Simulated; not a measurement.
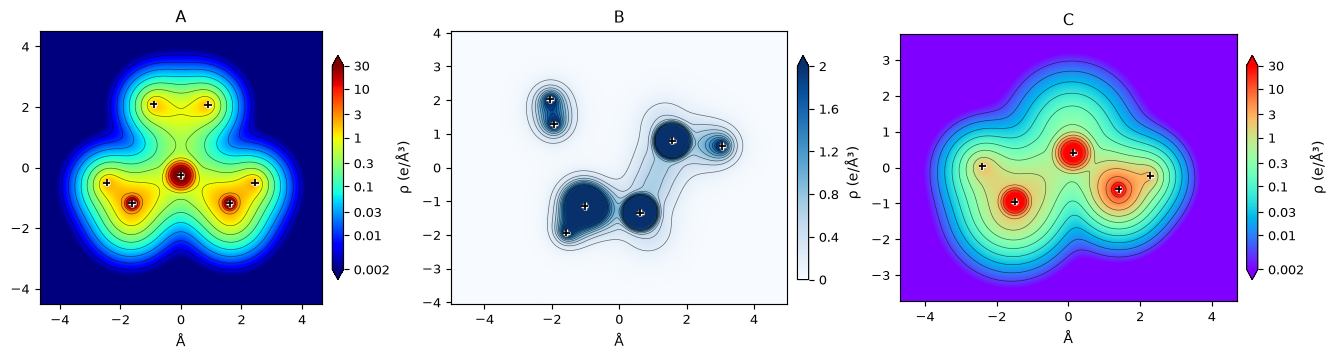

The total electron density of 3 systems, each on a plane through atoms (crosses mark nuclei in the plane).

These are results of RKS PBE0-D4/def2-TZVPP, not measurements.

System 1: C$_{2}$H$_{7}$Si···CH$_{4}$···F, the plane of atoms C3, Si1 and C4. A transition-state structure; geometry: PBE0-D4/def2-TZVP.

```xyz
16

Si   -0.0854    0.0127   -0.3313
C    -0.8367    0.9152    1.4714
C    -0.5634   -1.7506   -0.6869
C     1.4377    0.7527   -1.1037
H    -1.1997    0.7971   -0.9713
H     0.1850    0.0957    1.4654
F     1.0817   -0.6711    1.1768
H    -0.7502    1.9452    1.1306
H    -1.8596    0.5594    1.3631
H    -0.6086    0.9129    2.5477
H    -1.3583   -2.0723   -0.0082
H    -0.9532   -1.8259   -1.7054
H     0.2799   -2.4294   -0.5604
H     2.3074    0.1084   -0.9765
H     1.2585    0.9315   -2.1672
H     1.6649    1.7187   -0.6440
```

System 2: H$_{6}$OSi$_{2}$···H$_{2}$, the plane of atoms Si5, Si1 and O7. The product side of a reaction path; geometry: PBE0-D4/def2-TZVP.

```yaml
atoms:
  - { symbol: Si, position_ang: [-1.2691, -0.1073, -0.3087] }
  - { symbol: H, position_ang: [2.6832, 1.5620, -0.4632] }
  - { symbol: H, position_ang: [-1.8389, -1.1088, -1.2574] }
  - { symbol: H, position_ang: [-2.4033, 0.3827, 0.5287] }
  - { symbol: Si, position_ang: [0.3690, -1.0988, 1.0335] }
  - { symbol: H, position_ang: [1.9694, 1.5603, -0.6862] }
  - { symbol: O, position_ang: [-0.5512, 1.1413, -1.1246] }
  - { symbol: H, position_ang: [0.9129, -0.1242, 2.0157] }
  - { symbol: H, position_ang: [-0.2584, -2.2264, 1.7770] }
  - { symbol: H, position_ang: [1.4840, -1.6337, 0.2084] }
  - { symbol: H, position_ang: [-1.0976, 1.6526, -1.7233] }
```

System 3: H$_{4}$O$_{3}$SSi, the plane of atoms S2, Si1 and O5. The reactant side of a reaction path; geometry: PBE0-D4/def2-TZVP.

```xyz
9

Si   -0.1070   -0.0223    0.0146
S     1.4234    1.4412    0.1958
O     0.1958   -1.3903    0.8480
H     0.4489   -1.2771    1.7653
O    -1.4017    0.8072    0.5677
O    -0.2943   -0.5871   -1.5032
H     2.3614    0.6094   -0.2889
H    -2.2411    0.3441    0.5906
H    -0.3856    0.0751   -2.1900
```

**Match each panel to its system.**

Panel A is system 1, C$_{2}$H$_{7}$Si···CH$_{4}$···F: the plane holds Si, C and H. C–Si (1.86 Å): the density is about 1 e/Å³ at the midpoint. Panel B is system 2, H$_{6}$OSi$_{2}$···H$_{2}$: the plane holds Si, H and O. O7···H6 (2.59 Å): the density falls to about 0.04 e/Å³ on the way; a non-bonded, intermolecular contact. Panel C is system 3, H$_{4}$O$_{3}$SSi: the plane holds Si, S, O and H. Si–O (1.63 Å): the density is about 1.2 e/Å³ at the midpoint.

Cost: 3 timed runs behind this (PBE0-D4/def2-TZVPP; inputs of 9 to 16 atoms) needed 2.6 to 8.1 s of wall time each, on 4 to 8 threads of Arm Neoverse V2 or Intel Xeon at 2.5 GHz. Launch command of the longest: `dft run in.yaml --threads 4 --pin off --events-out ev --progress --plain --max-ram 9574MiB`. The hosts were shared with other jobs. The program was a development build.
